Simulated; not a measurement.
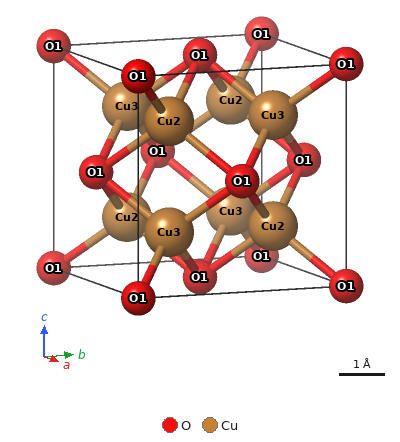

*The structure (ball-and-stick view of the cell 4 times as large as that of the calculation, set on its symmetry axes, seen slightly off an axis; atoms are numbered from 1 in the order of the input). An atom can appear more than once, as a periodic image.*

Near neighbours in the periodic cell (some may lie outside the picture): O has 8 Cu at 2.21 Å; Cu has 4 O at 2.21 Å.

Single-point calculation of Cu₂O

Cu₂O (Fm-3m, 3 atoms in the cell), set up with DFT, PBEsol, plane waves, PAW.

The structure was built on a prototype by a generator. The geometry comes from this level: r2SCAN. It belongs to a series of runs on one base structure; here: scf.n_extra_bands = 0.

Input:
```yaml
crystal:
  lattice:
    - [0.0, 2.5462829299, 2.5462829299]
    - [2.5462829299, 0.0, 2.5462829299]
    - [2.5462829299, 2.5462829299, 0.0]
  atoms:
    - { symbol: O, position: [0.0, 0.0, 0.0] }
    - { symbol: Cu, position: [0.25, 0.25, 0.25] }
    - { symbol: Cu, position: [0.75, 0.75, 0.75] }
kpoints:
  mp_grid: { grid: [6, 6, 6] }
hamiltonian:
  xc: pbesol
scf:
  occupations: { method: fermi_dirac, width: 0.02 }
  n_extra_bands: 0
output:
  forces: true
  stress: true
  eigenvalues: true
```

Machine: 4 threads of Arm Neoverse N1, 112 GiB of memory available, shared host.

Launch command:
```bash
dft run input.yaml --threads 4 --pin off --max-ram 3686MiB --backend cpu --events-out ev --progress --plain --runs-dir out
```

Log:
```
Error: inconsistent input (scf.n_extra_bands, scf.occupations.method): n_bands = 22 leaves no empty band above the 22 bands per channel that the deck's 44 electrons occupy, and the occupations search for the Fermi level (a smearing at a finite width, or tetrahedra): a level found among occupied bands alone can fill a metal as an insulator; raise scf.n_extra_bands until at least 23 bands are solved (omitted, it auto-derives to 27) (see scf.n_extra_bands in the input reference)
```

Outcome:

| quantity | value |
| --- | --- |
| outcome | refused by the program |
| space group (tolerance 0.01 Å) | Fm-3m (225) |

What went wrong:

Settings chosen away from the usual ones: scf.n_extra_bands = 0. The program refused the input: “inconsistent input (scf.n_extra_bands, scf.occupations.method): n_bands = 22 leaves no empty band above the 22 bands per channel that the deck's 44 electrons occupy, and the occupations search for the Fermi level (a smearing at a finite width, or tetrahedra): a level found among occupied bands alone can fill a metal as an insulator …”

Time and hardware: the run behind this (3 atoms in its input) lasted 0.15 s of wall time on 4 threads of Arm Neoverse N1. The machine was shared, and the program was a development build.
